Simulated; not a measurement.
# The H-SiSi-Cl chair monolayer between two gates

How does the H-SiSi-Cl chair monolayer take up charge from its gate?

Main program and level: unnamed code; plane-wave DFT, PBE-D3(BJ), built-in PAW, in the first sound run; inputs show where later runs differ.

## (1) The structure

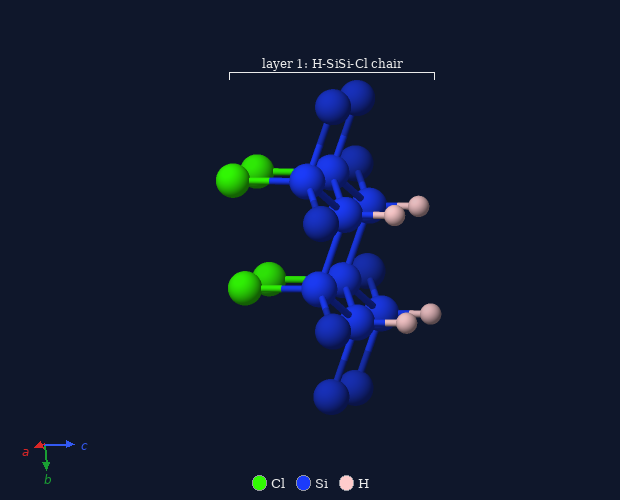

The cell as given, from the side, with the c axis across the page (chlorine green, silicon blue, hydrogen pink). 2×2×1 cells are drawn. Some periodic images of atoms are drawn too.

The cell holds 4 atoms: 1 Cl, 2 Si and 1 H. Its edges and angles: a = 3.663 Å, b = 3.663 Å, c = 39.590 Å, α = 90.0°, β = 90.0°, γ = 120.0°. Vacuum lies along c.

## (2) Relaxing the slab

The starting cell is a guess, so the in-plane lattice and the atoms are relaxed first, with the slab cut off from its images along the normal.

Contents of input.yaml:

```yaml
crystal:
  lattice:
    - [3.663, 0.0, 0.0]
    - [-1.8315, 3.1722510541, 0.0]
    - [0.0, 0.0, 39.5899999981]
  atoms:
    - { symbol: Cl, position: [0.6666666667, 0.3333333333, 0.4458196514] }
    - { symbol: Si, position: [0.6666666667, 0.3333333333, 0.4996211164] }
    - { symbol: Si, position: [0.3333333333, 0.6666666667, 0.5183127052] }
    - { symbol: H, position: [0.3333333333, 0.6666666667, 0.5541803486] }
  periodic: [true, true, false]
kpoints:
  mp_grid: { grid: [12, 12, 1] }
hamiltonian:
  xc: pbe
  dispersion: d3bj
scf:
  occupations: { method: fermi_dirac, width: 0.05 }
  convergence: { dr2_threshold: 1.0e-09 }
relax:
  f_tol: 0.004
  max_steps: 90
  cell: {}
output:
  write_potential: true
  write_density: true
  volumetric_format: npy
```

Started as:

```
$ dft run input.yaml --threads 4 --pin off --max-ram 6144MiB --backend cpu --events-out ev --progress --plain --runs-dir out
```

Numbers of over 12 decimals in the logs are rounded to 6 here.

Log:

```text
Warning: relax.cell: scf.convergence.dr2_threshold = 1e-9 eV is looser than the 1.95882452847e-10 eV advised for a relaxation that steers and ends on the stress (1e-10 eV for each atom of the cell: 4, times the square of relax.cell.stress_2d_tol = 0.05 N/m over 14.3 Å (the atoms' height at the walk's start and 5 Å past either face), 3.499e-2 GPa, over a crystal's default 0.05). What an SCF threshold leaves in a stress goes as its square root, and in the free energy as the threshold itself, and one threshold admits the most on a small cell: [figures from the program's tests cut] Set scf.convergence.dr2_threshold to 1.95882452847e-10 eV or tighter. [rest of the remark cut]
Engine: dft, x86_64-unknown-linux-gnu
Pseudopotentials: kind: paw
Pseudopotential: Cl, paw, valence charge 7, recommended cutoff 420 eV (normal), Cl.paw
Pseudopotential: Si, paw, valence charge 4, recommended cutoff 420 eV (normal), Si.paw
Pseudopotential: H, paw, valence charge 1, recommended cutoff 420 eV (normal), H.paw
Functional definition: PBE
  parameter kappa = 0.804
  parameter beta = 0.066725
  exchange = pbe_x(kappa = kappa, mu = beta*pi^2/3)
  correlation = pbe_c(beta = beta)
Crystal: 4 atoms, lattice volume = 460.034 Å³
Basis set: ecut = 420 eV, 8929 PW (Γ), exchange–correlation on 50×50×540 points (8 copies of the dense FFT grid, shifted against one another)
Bands: 12, of which v1, the nominal top of the filled ones, is band 8 counted from 1 (7 counted from 0)
Symmetry: 6 space group operations
Space group: P3m1 (ITA 156), of the structure as read, at distance tolerance 7.7e-5 Å
k-points: 19 of 144 (time reversal used)
Non-local potential: Cl, projectors of the file, l = 0: 2, l = 1: 2, l = 2: 2
Non-local potential: Si, projectors of the file, l = 0: 2, l = 1: 2, l = 2: 2
Non-local potential: H, projectors of the file, l = 0: 2, l = 1: 1
PAW form: soft (Blöchl's): semilocal exchange-correlation on the pseudo side does not see the compensation charge
PAW one-centre angular grid: Cl, 110 points (default); XC on 64 Gauss nodes
PAW one-centre angular grid: Si, 110 points (default); XC on 64 Gauss nodes
PAW one-centre angular grid: H, 110 points (default); XC on 64 Gauss nodes
Initial density: superposition of atomic densities (neutral atoms: chi_scale 0, normalization atom), corrected by the library's trained network
Initial wavefunctions: pseudopotential atomic-orbital guess
Functional: x = pbe(κ = 0.804, μ = 0.219515), c = pbe(β = 0.066725)
SCF iter   1: F=—  HF=-2368.455972 eV  |F-HF|=—  |Δ(HF+E_count)|=         —  Δρ=1.40e-3  dr2=7.21e-2  ethr=1.77e-3  ⟨swp⟩=12.7  Hψ=2677  notcnv=0
preconditioner: auto → Resta (q_TF=auto, 1.559 Å⁻¹)  ε∞=1.5  [insulator: Δε(μ)=1.788 eV  Ē_g=9.666 eV  σ=0.050 eV  W_gap=1.00  n_scr=18 (ndim 8)  ℏωp=6.9 eV  f_vac=0.805  D(μ)=0.00/eV (n_scr^D=0)  ε∞_Penn≈1.5  vacuum switching on, ρ_ref=6.8e-3 e/Å³]
SCF iter   2: F=—  HF=-2368.454992 eV  |F-HF|=—  |Δ(HF+E_count)|=   9.79e-4  Δρ=1.45e-3  dr2=6.81e-2  ethr=4.51e-4  ⟨swp⟩=4.4  Hψ=630  notcnv=0
SCF iter   3: F=—  HF=-2368.443902 eV  |F-HF|=—  |Δ(HF+E_count)|=   1.11e-2  Δρ=3.44e-4  dr2=5.91e-4  ethr=4.26e-4  ⟨swp⟩=3.3  Hψ=400  notcnv=0
SCF iter   4: F=—  HF=-2368.444323 eV  |F-HF|=—  |Δ(HF+E_count)|=   4.21e-4  Δρ=1.07e-4  dr2=5.20e-5  ethr=3.69e-6  ⟨swp⟩=3.4  Hψ=613  notcnv=0
SCF iter   5: F=—  HF=-2368.444412 eV  |F-HF|=—  |Δ(HF+E_count)|=   8.93e-5  Δρ=3.88e-5  dr2=5.44e-6  ethr=3.25e-7  ⟨swp⟩=2.6  Hψ=433  notcnv=0
SCF iter   6: F=—  HF=-2368.444431 eV  |F-HF|=—  |Δ(HF+E_count)|=   1.87e-5  Δρ=6.79e-6  dr2=2.96e-7  ethr=3.40e-8  ⟨swp⟩=3.2  Hψ=517  notcnv=0
SCF iter   7: F=—  HF=-2368.444436 eV  |F-HF|=—  |Δ(HF+E_count)|=   4.81e-6  Δρ=1.74e-6  dr2=1.83e-8  ethr=1.85e-9  ⟨swp⟩=2.6  Hψ=426  notcnv=0
SCF iter   8: F=—  HF=-2368.444436 eV  |F-HF|=—  |Δ(HF+E_count)|=   3.77e-8  Δρ=6.37e-7  dr2=2.24e-9  ethr=1.14e-10  ⟨swp⟩=3.0  Hψ=473  notcnv=0
SCF iter   9: F=-2368.444436 eV  HF=-2368.444436 eV  |F-HF|=7.09e-11  |Δ(HF+E_count)|=   6.92e-9  Δρ=1.13e-7  dr2=6.99e-11  ethr=6.25e-12  ⟨swp⟩=10.8  Hψ=1665  notcnv=0
SCF 1 converged in 9 iterations: F = -2368.444436 eV  dr2 = 6.99e-11
  greatest PAW one-centre occupation: 0.910 electrons in one spin orbital (limit 2), on the Cl atom at site 0 (counted from 0), in its partial waves of l = 0
relax step   1: F+E_penalty+E_count = -2368.44443599 eV  Δ(F+E_penalty+E_count) = +0.000e0 eV  max|allowed force component| = 1.829e0 eV/Å  Δτ_max = 0.0000 Å  P = +6.343 N/m  Ω = 460.034 Å³  fix = [c, alpha, beta]  reactions: c +0.000 N/m  (9 SCF iters, accepted)
Crystal: 4 atoms, lattice volume = 487.740 Å³
Basis set: ecut = 420 eV, 9565 PW (Γ), exchange–correlation on 50×50×540 points (8 copies of the dense FFT grid, shifted against one another)
Initial density: handed on by an earlier stage of this run
Initial wavefunctions: those handed on with the density
iter 1 solved again at ethr=2.03e-4 eV; its pass at ethr=3.10e-3 eV (dr2=3.25e-2 eV) is discarded
SCF iter   1: F=—  HF=-2368.730307 eV  |F-HF|=—  |Δ(HF+E_count)|=         —  Δρ=2.31e-3  dr2=3.26e-2  ethr=2.03e-4  ⟨swp⟩=2.1  Hψ=2399  notcnv=0
preconditioner: auto → Resta (q_TF=auto, 1.544 Å⁻¹)  ε∞=1.6  [insulator: Δε(μ)=1.834 eV  Ē_g=8.392 eV  σ=0.050 eV  W_gap=1.00  n_scr=18 (ndim 8)  ℏωp=6.3 eV  f_vac=0.811  D(μ)=0.00/eV (n_scr^D=0)  ε∞_Penn≈1.6  vacuum switching on, ρ_ref=5.1e-3 e/Å³]
SCF iter   2: F=—  HF=-2368.720867 eV  |F-HF|=—  |Δ(HF+E_count)|=   9.44e-3  Δρ=9.48e-4  dr2=4.86e-3  ethr=2.03e-4  ⟨swp⟩=3.4  Hψ=452  notcnv=0
SCF iter   3: F=—  HF=-2368.719783 eV  |F-HF|=—  |Δ(HF+E_count)|=   1.08e-3  Δρ=2.55e-4  dr2=5.46e-4  ethr=3.04e-5  ⟨swp⟩=2.9  Hψ=486  notcnv=0
SCF iter   4: F=—  HF=-2368.719718 eV  |F-HF|=—  |Δ(HF+E_count)|=   6.55e-5  Δρ=8.58e-5  dr2=7.31e-5  ethr=3.41e-6  ⟨swp⟩=2.4  Hψ=385  notcnv=0
SCF iter   5: F=—  HF=-2368.719620 eV  |F-HF|=—  |Δ(HF+E_count)|=   9.78e-5  Δρ=3.69e-5  dr2=2.67e-5  ethr=4.57e-7  ⟨swp⟩=2.7  Hψ=433  notcnv=0
SCF iter   6: F=—  HF=-2368.719621 eV  |F-HF|=—  |Δ(HF+E_count)|=   1.04e-6  Δρ=1.69e-5  dr2=1.55e-6  ethr=1.67e-7  ⟨swp⟩=1.9  Hψ=289  notcnv=0
SCF iter   7: F=—  HF=-2368.719629 eV  |F-HF|=—  |Δ(HF+E_count)|=   8.27e-6  Δρ=5.13e-6  dr2=1.47e-7  ethr=9.70e-9  ⟨swp⟩=2.3  Hψ=392  notcnv=0
SCF iter   8: F=—  HF=-2368.719630 eV  |F-HF|=—  |Δ(HF+E_count)|=   1.77e-7  Δρ=9.58e-7  dr2=4.05e-9  ethr=9.20e-10  ⟨swp⟩=2.6  Hψ=438  notcnv=0
SCF iter   9: F=-2368.719630 eV  HF=-2368.719630 eV  |F-HF|=1.73e-10  |Δ(HF+E_count)|=   9.78e-9  Δρ=1.62e-7  dr2=1.83e-10  ethr=6.25e-12  ⟨swp⟩=11.5  Hψ=1825  notcnv=0
[...]
SCF iter   4: F=—  HF=-2368.778709 eV  |F-HF|=—  |Δ(HF+E_count)|=   3.23e-4  Δρ=6.84e-5  dr2=4.94e-5  ethr=1.33e-5  ⟨swp⟩=2.1  Hψ=314  notcnv=0
SCF iter   5: F=—  HF=-2368.778600 eV  |F-HF|=—  |Δ(HF+E_count)|=   1.09e-4  Δρ=3.49e-5  dr2=8.14e-6  ethr=3.09e-7  ⟨swp⟩=3.2  Hψ=446  notcnv=0
SCF iter   6: F=—  HF=-2368.778597 eV  |F-HF|=—  |Δ(HF+E_count)|=   2.79e-6  Δρ=1.36e-5  dr2=6.53e-7  ethr=5.08e-8  ⟨swp⟩=2.7  Hψ=409  notcnv=0
SCF iter   7: F=—  HF=-2368.778607 eV  |F-HF|=—  |Δ(HF+E_count)|=   9.28e-6  Δρ=2.01e-6  dr2=4.25e-8  ethr=4.08e-9  ⟨swp⟩=2.4  Hψ=402  notcnv=0
SCF iter   8: F=—  HF=-2368.778607 eV  |F-HF|=—  |Δ(HF+E_count)|=   1.68e-8  Δρ=4.79e-7  dr2=1.16e-9  ethr=2.65e-10  ⟨swp⟩=2.8  Hψ=464  notcnv=0
SCF iter   9: F=-2368.778607 eV  HF=-2368.778607 eV  |F-HF|=3.96e-11  |Δ(HF+E_count)|=   1.76e-9  Δρ=1.33e-7  dr2=1.48e-10  ethr=6.25e-12  ⟨swp⟩=11.0  Hψ=1692  notcnv=0
SCF 3 converged in 9 iterations: F = -2368.778607 eV  dr2 = 1.48e-10
relax step   3: F+E_penalty+E_count = -2368.77860671 eV  Δ(F+E_penalty+E_count) = -5.898e-2 eV  max|allowed force component| = 8.756e-2 eV/Å  Δτ_max = 0.0173 Å  P = +0.493 N/m  Ω = 508.900 Å³  energy of the carried Pulay correction = -2.017e-3 eV  fix = [c, alpha, beta]  reactions: c +0.000 N/m  (9 SCF iters, accepted)
[...]
relax step   4: F+E_penalty+E_count = -2368.78084502 eV  Δ(F+E_penalty+E_count) = -2.238e-3 eV  max|allowed force component| = 3.532e-2 eV/Å  Δτ_max = 0.0056 Å  P = +0.062 N/m  Ω = 514.692 Å³  energy of the carried Pulay correction = -2.243e-3 eV  fix = [c, alpha, beta]  reactions: c +0.000 N/m  (8 SCF iters, accepted)
[...]
relax step   5: F+E_penalty+E_count = -2368.78063077 eV  Δ(F+E_penalty+E_count) = +2.143e-4 eV  max|allowed force component| = 9.108e-2 eV/Å  Δτ_max = 0.0066 Å  P = -0.035 N/m  Ω = 514.732 Å³  energy of the carried Pulay correction = -2.245e-3 eV  fix = [c, alpha, beta]  (7 SCF iters, rejected (line search))
[...]
relax step   6: F+E_penalty+E_count = -2368.78092019 eV  Δ(F+E_penalty+E_count) = -7.516e-5 eV  max|allowed force component| = 2.219e-3 eV/Å  Δτ_max = 0.0022 Å  P = +0.002 N/m  Ω = 515.102 Å³  energy of the carried Pulay correction = -2.259e-3 eV  fix = [c, alpha, beta]  reactions: c +0.000 N/m  (7 SCF iters, accepted)
Basis set: ecut = 420 eV, 10165 PW (Γ), exchange–correlation on 54×54×540 points (8 copies of the dense FFT grid, shifted against one another)
Initial wavefunctions: pseudopotential atomic-orbital guess (no wavefunctions were taken with the density)
iter 1 solved again at ethr=1.37e-6 eV; its pass at ethr=3.10e-3 eV (dr2=2.19e-4 eV) is discarded
SCF iter   1: F=—  HF=-2368.783505 eV  |F-HF|=—  |Δ(HF+E_count)|=         —  Δρ=1.04e-4  dr2=4.43e-6  ethr=1.37e-6  ⟨swp⟩=4.4  Hψ=3459  notcnv=0
preconditioner: auto → Resta (q_TF=auto, 1.530 Å⁻¹)  ε∞=1.5  [insulator: Δε(μ)=1.872 eV  Ē_g=8.331 eV  σ=0.050 eV  W_gap=1.00  n_scr=18 (ndim 8)  ℏωp=6.1 eV  f_vac=0.809  D(μ)=0.00/eV (n_scr^D=0)  ε∞_Penn≈1.5  vacuum switching on, ρ_ref=5.0e-3 e/Å³]
SCF iter   2: F=—  HF=-2368.784357 eV  |F-HF|=—  |Δ(HF+E_count)|=   8.51e-4  Δρ=5.25e-5  dr2=1.30e-6  ethr=2.77e-8  ⟨swp⟩=2.8  Hψ=453  notcnv=0
SCF iter   3: F=—  HF=-2368.784796 eV  |F-HF|=—  |Δ(HF+E_count)|=   4.39e-4  Δρ=1.51e-5  dr2=1.44e-6  ethr=8.13e-9  ⟨swp⟩=2.5  Hψ=410  notcnv=0
SCF iter   4: F=—  HF=-2368.784843 eV  |F-HF|=—  |Δ(HF+E_count)|=   4.71e-5  Δρ=2.25e-6  dr2=4.05e-8  ethr=8.13e-9  ⟨swp⟩=2.4  Hψ=338  notcnv=0
SCF iter   5: F=—  HF=-2368.784844 eV  |F-HF|=—  |Δ(HF+E_count)|=   1.15e-6  Δρ=7.31e-7  dr2=1.48e-9  ethr=2.53e-10  ⟨swp⟩=2.9  Hψ=442  notcnv=0
SCF iter   6: F=-2368.784844 eV  HF=-2368.784844 eV  |F-HF|=3.52e-8  |Δ(HF+E_count)|=   6.13e-9  Δρ=2.69e-7  dr2=1.58e-10  ethr=6.25e-12  ⟨swp⟩=15.2  Hψ=2026  notcnv=0
SCF 7 converged in 6 iterations: F = -2368.784844 eV  dr2 = 1.58e-10
relax step   7: F+E_penalty+E_count = -2368.78484449 eV  Δ(F+E_penalty+E_count) = -3.924e-3 eV  max|allowed force component| = 6.128e-4 eV/Å  Δτ_max = 0.0000 Å  P = +0.045 N/m  Ω = 515.102 Å³  fix = [c, alpha, beta]  reactions: c +0.000 N/m  stress off target by 4.52e-2 N/m on what of the cell is left free  SCF on the basis re-selected at this cell (its energy is not comparable with the rows above)  (6 SCF iters)
basis re-selected at this cell: Δ(F+E_penalty+E_count) = -3.924e-3 eV, ΔP = +0.043 N/m vs the last step (what re-selecting the basis moved, of the pressure what is left beyond the Pulay correction that the steps carried, after the strain that the cell walked since its last selection, with what the two solves' SCF thresholds leave and, on support functions, any second-order correction that the steps lacked; it is no measure of the basis error at this ecutwfc). The dense FFT grid was sized anew with the basis: this SCF ran on 27×27×270 points, the steps before it on 25×25×270, so part of this shift can come from that change (see relax.cell in the input reference). [rest of the remark cut]
WARN: The output density's exchange-correlation potential varies sharply where the density is thin. Do not read a vacuum level from v_tot or v_xc, or from such a field of the output density. On a cell that repeats whose density bears no net charge and no dipole along the vacuum's axis use v_es (v_loc + v_h of the components); under efield.dipole_correction with no amplitude use v_es + v_field, which holds any externa [...]
SCF converged after 6 iterations
Free energy (F): -2368.784844 eV
Harris-Foulkes:  -2368.784844 eV  (|F-HF|=3.52e-8)
Internal energy: -2368.784844 eV  (E = F + TS)
E sigma→0 (E₀):  -2368.784844 eV
Fermi energy:    -4.522714 eV
--- Per-component energies (eV) ---
  E_band       = -176.380643
  E_kinetic    = 255.088028
  E_local      = -14918.140276  (includes V_loc(G=0)·N_el)
  E_nonlocal   = 81.759771
  E_hartree    = 7316.706077
  E_xc         = -225.777859
  E_vxc        = -226.059361  (∫ρ·V_xc dr)
  E_paw        = -1685.364352  (= ΣΔE_a)
  E_vpaw       = -2.440110  (= ΣTr[D̂ρ^β])
  E_aug_tail   = -0.001121  (compensation charges beyond the density's cutoff)
  E_ewald      = 6807.473543
  E_disp       = -0.528656  (pairwise vdW)
  E_smearing   = -0.000000  (= −TS)
  E_closure    = -0.000000  (closes the sum)
  Σ components = -2368.784844   (vs F -2368.784844, Δ=0.00e0)
--- Forces (eV/Å), atoms counted from 1 ---
  atom   1  Cl    -0.00000000    -0.00000000    -0.00061128
  atom   2  Si     0.00000000     0.00000000     0.00052027
  atom   3  Si     0.00000000    -0.00000000    -0.00029255
  atom   4  H      0.00000000     0.00000000     0.00038948
  max |Σ_I F_I| component: 5.93e-6 eV/Å
--- 2D stress c σ (N/m, compression-positive) ---
        0.045218       0.000000       0.000000
        0.000000       0.045218      -0.000000
        0.000000      -0.000000       0.000000
  P = ½ c Tr σ = 0.0452 N/m
--- Band table (eV; the first three rows and the last of 19) ---
  k-point 0: bands = [... 4 lower, -7.7921, -7.7921, -5.4404, -5.4404, -3.5685, -1.7294, -1.7254, -1.7254]
  k-point 1: bands = [... 4 lower, -7.9447, -7.8296, -5.9766, -5.5675, -3.2017, -1.8490 (-1.8490°), -1.4638, -1.4432]
  k-point 2: bands = [... 4 lower, -8.3660, -7.9315, -6.8149, -5.8493, -2.9604, -1.9493 (-1.9493°), -0.8542, -0.7215]
  k-point 18: bands = [... 4 lower, -9.3585, -9.3001, -7.7796, -7.6512, -1.9044, -1.0849, -0.2863, 1.1113]
  ° read free of the cell's end (the report's vacuum.weakly_bound_levels)
--- Relaxed structure (6 steps of the walk, 5 accepted, 1 SCFs on fresh bases) ---
  F+E_penalty+E_count = -2368.78484449 eV   max|allowed force component| = 6.128e-4 eV/Å   (the final SCF, on the basis selected at the relaxed cell)
  cell:  # Å, volume = 515.1022 Å³
    - [3.876043, 0, 0]
    - [-1.938022, 3.356752, 0]
    - [0, 0, 39.5899999981]
  atoms:
    - { symbol: Cl, position: [0.666667, 0.333333, 0.446508] }
    - { symbol: Si, position: [0.666667, 0.333333, 0.498819] }
    - { symbol: Si, position: [0.333333, 0.666667, 0.517308] }
    - { symbol: H, position: [0.333333, 0.666667, 0.555299] }
```

The job ended after 12 s (4 threads of Intel Xeon 6975P-C (Granite Rapids), shared host; peak memory 0.8 GiB; 46 s of CPU time).

Relaxation path:

| step | energy less that of the first step (eV) | largest force component (eV/Å) | volume (Å³) |
| --- | --- | --- | --- |
| 1 | 0.0000 | 1.8286 | 460.03 |
| 2 | -0.2752 | 0.5651 | 487.74 |
| 3 | -0.3342 | 0.0876 | 508.90 |
| 4 | -0.3364 | 0.0353 | 514.69 |
| 5 | -0.3362 | 0.0911 | 514.73 |
| 6 | -0.3365 | 0.0022 | 515.10 |
| 7* | -0.3404 | 0.0006 | 515.10 |

Relaxation steps marked * repeat the geometry before them on a plane-wave basis chosen anew for their cell, so energy and pressure can jump there. Relaxation step 5 was tried and not accepted.

Forces are held to the 6 operations that the run works with; a distortion that breaks them can't arise in this run.

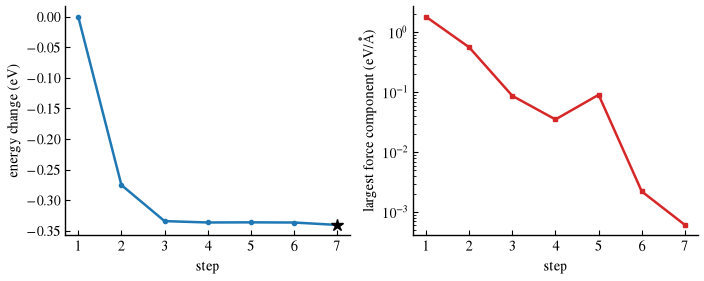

Energy and largest force along the relaxation. Stars mark steps on a basis chosen anew.

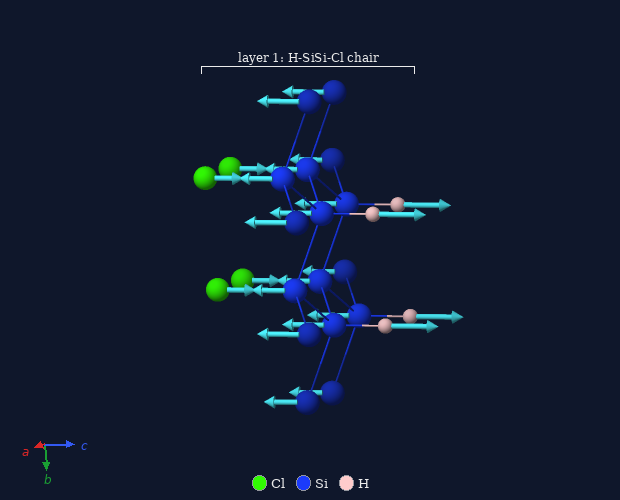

Displacements in the relaxation, exaggerated, measured against the changing cell; the longest in the cell stands for 0.04 Å. 2×2×1 cells are drawn. Some periodic images of atoms are drawn too.

| cell as run | before | after | change |
| --- | --- | --- | --- |
| a (Å) | 3.663 | 3.876 | +5.8 % |
| b (Å) | 3.663 | 3.876 | +5.8 % |

The atoms that moved most (Å, along periodic axes as changes of fractional coordinates times the final cell, across vacuum about the mean position):

| atom | dx | dy | dz | length |
| --- | --- | --- | --- | --- |
| H4 | 0.000 | 0.000 | 0.044 | 0.044 |
| Si3 | 0.000 | 0.000 | -0.040 | 0.040 |
| Si2 | 0.000 | 0.000 | -0.032 | 0.032 |
| Cl1 | 0.000 | 0.000 | 0.027 | 0.027 |

This step gave:

| Quantity | Value |
| --- | --- |
| gap on the k-mesh | 1.872 eV |

The lattice constant a goes from 3.663 to 3.876 Å.

(Continued in part 2 of 4.)

[Logs are printed without paths, hosts, clocks, repeated set-up lines and the standing remarks that a program may print on its own settings, such as how far it seeks lower states.]

[Hosts, paths, dates, database ids (printed as entryN), source tags and the programs' standing remarks are cut or masked in the printed files.]

[Maps of the electrostatic potential energy from the program leave out the sawtooth potential of an applied field or a dipole correction, so their vacuum need not be flat; planar profiles and work functions include it.]
